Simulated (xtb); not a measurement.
**Geometry relaxation of C3H5AlO (part 1 of 4)**

The run: geometry relaxation of C3H5AlO. Method and program: GFN0-xTB (xtb 6.7.1).

The input holds or restrains some coordinates.

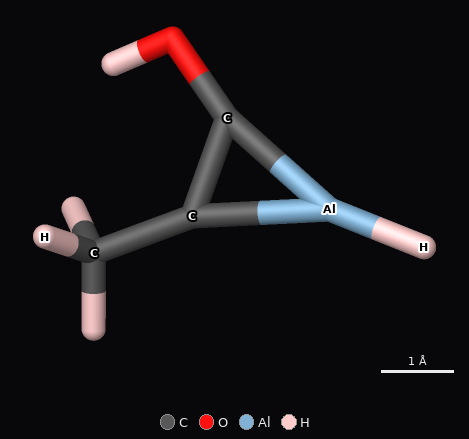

The structure as given in the input (stick view, seen at a tilt). Sticks mark near contacts. Bond lengths as drawn: Al–C 1.98 to 2.00 Å, Al–H 1.48 Å, C–C 1.46 to 1.53 Å, C–H 1.07 to 1.23 Å, C–O 1.38 Å and H–O 0.95 Å.

**Summary**

```json
{"quantity": "outcome", "value": "converged under the restraints of the input"}
{"quantity": "electrons treated", "value": "26"}
{"quantity": "total energy", "value": "−13.599772 hartree"}
{"quantity": "dispersion energy", "value": "−0.002348 hartree"}
{"quantity": "basis functions", "value": "36"}
{"quantity": "HOMO", "value": "−10.67 eV"}
{"quantity": "LUMO", "value": "−8.08 eV"}
{"quantity": "dipole moment", "value": "3.76 D"}
{"quantity": "hardware", "value": "1 thread of Intel Xeon @ 2.50GHz (Skylake/Cascade Lake), 64 GiB of memory available, shared host"}
{"quantity": "peak memory", "value": "0.07 GiB"}
```

**Notes**

Settings chosen away from the usual ones: method = gfn0-xtb; task = optimise; x = {"exact_rf": 1, "model_hessian": "lindh-d2", "max_displacement": 0.1}; geo = {"prev": 1, "rattle": 0.05}; partner = rattled; opt_level = lax; con = ["dihedral", [8, 3, 2, 1], 78.3, 168.3, 13].

**Input file (mol.json)**
```
{"schema_name": "qcschema_molecule", "schema_version": 2, "symbols": ["C", "C", "C", "O", "Al", "H", "H", "H", "H", "H"], "geometry": [-1.84909512, -1.61578198, -1.22293815, 0.32590028, 0.21319323, -0.73688358, 1.46791469, 0.93902759, 1.66373189, 0.76432808, -0.02835912, 3.98439494, 3.04726085, 2.78961182, -1.18011507, -3.46418735, -1.08313243, 0.37041656, -1.14522694, -3.48546, -0.96206902, -2.77048023, -1.32290277, -3.05300562, -0.66602263, -1.05609801, 3.62932485, 4.71676397, 4.53768974, -2.59145702], "molecular_charge": 0, "molecular_multiplicity": 1}
```

**File xcontrol**
```
$opt
   exact rf
   hessian=lindh-d2
   maxdispl=0.1
$constrain
   force constant=1
   dihedral: 9, 4, 3, 2, 78.3
$end
```

Launched with:
```bash
xtb mol.json --gfn 0 --input xcontrol -o lax > xtb.out 2> xtb.err
```

**Output**
```
* xtb version 6.7.1
   ID    Z sym.   atoms
    1    6 C      1-3
    2    8 O      4
    3   13 Al     5
    4    1 H      6-10
constraining angle 9 4 3 2 to   78.3000000°, actual value:   -5.8954830°

           -------------------------------------------------
          |                Calculation Setup                |
           -------------------------------------------------

          program call               : xtb mol.json --gfn 0 --input xcontrol -o lax
          coordinate file            : mol.json
          omp threads                :                     1

           -------------------------------------------------
          |                 G F N 0 - x T B                 |
           -------------------------------------------------

      * Hamiltonian:
        H0-scaling (s, p, d)           2.000000    2.486800    2.270000
        zeta-weighting                 1.000000
      * Dispersion:
        s8                             2.850000
        a1                             0.800000
        a2                             4.600000
        s9                             0.000000
      * Repulsion:
        kExp                           1.500000
        rExp                           1.000000
      * Coulomb:
        alpha                          0.000000
        third order                    atomic
        anisotropic                    false
      * Polar bond correction:
        rad-shift                      0.053700
        strength                      -0.012900
        en-exp                         3.484700
        en-scale                       0.509700

          ...................................................
          :                      SETUP                      :
          :.................................................:
          :  # basis functions                  36          :
          :  # atomic orbitals                  35          :
          :  # shells                           21          :
          :  # electrons                        26          :
          :  electronic temp.          300.0000000     K    :
          :  accuracy                    1.0000000          :
          :  -> integral cutoff          0.2500000E+02      :
          :  -> integral neglect         0.1000000E-07      :
          ...................................................
  Checking positiv definite overlap ...  done.

         #    Occupation            Energy/Eh            Energy/eV
      -------------------------------------------------------------
         1        2.0000           -0.6965622             -18.9544
       ...           ...                  ...                  ...
         7        2.0000           -0.5228770             -14.2282
         8        2.0000           -0.5169233             -14.0662
         9        2.0000           -0.4943648             -13.4524
        10        2.0000           -0.4767091             -12.9719
        11        2.0000           -0.4286932             -11.6653
        12        2.0000           -0.4116723             -11.2022
        13        2.0000           -0.4029414             -10.9646 (HOMO)
        14                         -0.2999066              -8.1609 (LUMO)
        15                         -0.2752006              -7.4886
        16                         -0.1780572              -4.8452
        17                         -0.1747009              -4.7539
        18                         -0.1648881              -4.4868
       ...                                ...                  ...
        35                          1.3846722              37.6788
      -------------------------------------------------------------
                  HL-Gap            0.1030348 Eh            2.8037 eV
             Fermi-level            0.0000000 Eh            0.0000 eV

 EHT (total)                   0 d,  0 h,  0 min,  0.006 sec
 EHT setup                      ...        0 min,  0.000 sec (  1.695%)
 Coordination number            ...        0 min,  0.000 sec (  0.699%)
 EEQ model density              ...        0 min,  0.000 sec (  0.973%)
 D4 Dispersion                  ...        0 min,  0.000 sec (  3.353%)
 Integral evaluation            ...        0 min,  0.002 sec ( 30.894%)
 Cholesky factorization         ...        0 min,  0.000 sec (  1.013%)
 Zeroth order Hamiltonian       ...        0 min,  0.001 sec ( 10.313%)
 Gradient calculation           ...        0 min,  0.003 sec ( 48.231%)

         :::::::::::::::::::::::::::::::::::::::::::::::::::::
         ::                     SUMMARY                     ::
         :::::::::::::::::::::::::::::::::::::::::::::::::::::
         :: total energy             -12.691739501500 Eh    ::
         :: gradient norm              1.429835701016 Eh/a0 ::
         :: HOMO-LUMO gap              2.803719725345 eV    ::
         ::.................................................::
         :: H0 energy                -13.646682025560 Eh    ::
         :: repulsion energy           0.131821450514 Eh    ::
         :: electrostat energy        -0.060554997726 Eh    ::
         :: -> Gsolv                   0.000000000000 Eh    ::
         ::    -> Gsasa                0.000000000000 Eh    ::
         ::    -> Gshift               0.000000000000 Eh    ::
         :: dispersion energy         -0.002324766342 Eh    ::
         :: short-range corr.         -0.012864432851 Eh    ::
         :: add. restraining           0.898865270464 Eh    ::
         :: total charge              -0.000000000000 e     ::
         :::::::::::::::::::::::::::::::::::::::::::::::::::::

      -----------------------------------------------------------
     |                   =====================                   |
     |                        A N C O P T                        |
     |                   =====================                   |
     |               Approximate Normal Coordinate               |
     |                Rational Function Optimizer                |
      -----------------------------------------------------------
      -----------------------------------------------------------
     |                   =====================                   |
     |                        A N C O P T                        |
     |                   =====================                   |
     |               Approximate Normal Coordinate               |
     |                Rational Function Optimizer                |
      -----------------------------------------------------------

          ...................................................
          :                      SETUP                      :
          :.................................................:
          :   optimization level               lax          :
          :   max. optcycles                   200          :
          :   ANC micro-cycles                  20          :
          :   degrees of freedom                24          :
          :.................................................:
          :   RF solver                   davidson          :
          :   write xtbopt.log                true          :
          :   linear?                        false          :
          :   energy convergence         0.2000000E-04 Eh   :
          :   grad. convergence          0.2500000E-02 Eh/α :
          :   maxmium RF displ.          0.1000000          :
          :   Hlow (freq-cutoff)         0.1000000E-01      :
          :   Hmax (freq-cutoff)         5.0000000          :
          :   S6 in model hess.         20.0000000          :
          ...................................................

generating ANC from exact Hessian ...
Using Lindh-Hessian
 Shifting diagonal of input Hessian by   0.60767254839263241
 Lowest  eigenvalues of input Hessian
    0.010000    0.304747    0.585563    0.000000    0.000000    0.000000
    0.000000    0.000000    0.000000    0.609602    0.614858    0.616004
    0.622603    0.648257    0.664119    0.678400    0.692694    0.719411
 Highest eigenvalues
    1.414419    1.568171    1.754598    2.148292    2.323970    2.443853

........................................................................
.............................. CYCLE    1 ..............................
........................................................................
     Diagonalization            ...        0 min,  0.000 sec
 * total energy  :   -12.6917395 Eh     change        0.0000000E+00 Eh
   gradient norm :     1.4298037 Eh/α   predicted     0.0000000E+00 (   0.00%)
   displ. norm   :     0.3062717 α      lambda       -0.1209317E+01
   maximum displ.:     0.1000000 α      in ANC's #1, #2, #3, ...

........................................................................
.............................. CYCLE    2 ..............................
........................................................................
     Diagonalization            ...        0 min,  0.000 sec
 * total energy  :   -13.0446074 Eh     change       -0.3528679E+00 Eh
   gradient norm :     1.1934306 Eh/α   predicted    -0.3361198E+00 (  -4.75%)
   displ. norm   :     0.2879488 α      lambda       -0.1028349E+01
   maximum displ.:     0.1000000 α      in ANC's #1, #2, #3, ...

........................................................................
.............................. CYCLE    3 ..............................
........................................................................
     Diagonalization            ...        0 min,  0.000 sec
 * total energy  :   -13.2873982 Eh     change       -0.2427908E+00 Eh
   gradient norm :     0.8587331 Eh/α   predicted    -0.2601962E+00 (   7.17%)
   displ. norm   :     0.2117020 α      lambda       -0.5606477E+00
   maximum displ.:     0.1000000 α      in ANC's #1, #2, #3, ...

........................................................................
.............................. CYCLE    4 ..............................
........................................................................
     Diagonalization            ...        0 min,  0.000 sec
 * total energy  :   -13.3989742 Eh     change       -0.1115760E+00 Eh
   gradient norm :     0.7336349 Eh/α   predicted    -0.1001299E+00 ( -10.26%)
   displ. norm   :     0.2703031 α      lambda       -0.3728817E+00
   maximum displ.:     0.1000000 α      in ANC's #1, #2, #3, ...

........................................................................
.............................. CYCLE    5 ..............................
........................................................................
     Diagonalization            ...        0 min,  0.000 sec
 * total energy  :   -13.4728874 Eh     change       -0.7391315E-01 Eh
   gradient norm :     0.6497746 Eh/α   predicted    -0.7035100E-01 (  -4.82%)
   displ. norm   :     0.2704214 α      lambda       -0.2783329E+00
   maximum displ.:     0.1000000 α      in ANC's #1, #2, #15, ...

........................................................................
.............................. CYCLE    6 ..............................
........................................................................
     Diagonalization            ...        0 min,  0.000 sec
 * total energy  :   -13.5273502 Eh     change       -0.5446280E-01 Eh
   gradient norm :     0.4761657 Eh/α   predicted    -0.4711577E-01 ( -13.49%)
   displ. norm   :     0.3477951 α      lambda       -0.1768307E+00
   maximum displ.:     0.1000000 α      in ANC's #1, #2, #13, ...

........................................................................
.............................. CYCLE    7 ..............................
........................................................................
     Diagonalization            ...        0 min,  0.000 sec
 * total energy  :   -13.5576448 Eh     change       -0.3029468E-01 Eh
   gradient norm :     0.1665594 Eh/α   predicted    -0.4067794E-01 (  34.27%)
   displ. norm   :     0.3117652 α      lambda       -0.3550536E-01
   maximum displ.:     0.1000000 α      in ANC's #1, #2, #3, ...

........................................................................
.............................. CYCLE    8 ..............................
........................................................................
     Diagonalization            ...        0 min,  0.000 sec
 * total energy  :   -13.5608584 Eh     change       -0.3213581E-02 Eh
   gradient norm :     0.3168457 Eh/α   predicted    -0.2831305E-02 ( -11.90%)
   displ. norm   :     0.1776226 α      lambda       -0.2934794E-01
   maximum displ.:     0.1000000 α      in ANC's #1, #15, #3, ...
```

Time and hardware: the xtb run behind this (10 atoms in its input) needed 0.21 s (wall time) on one thread of Intel Xeon Platinum 8175M (Skylake/Cascade Lake). The machine was shared with other jobs.
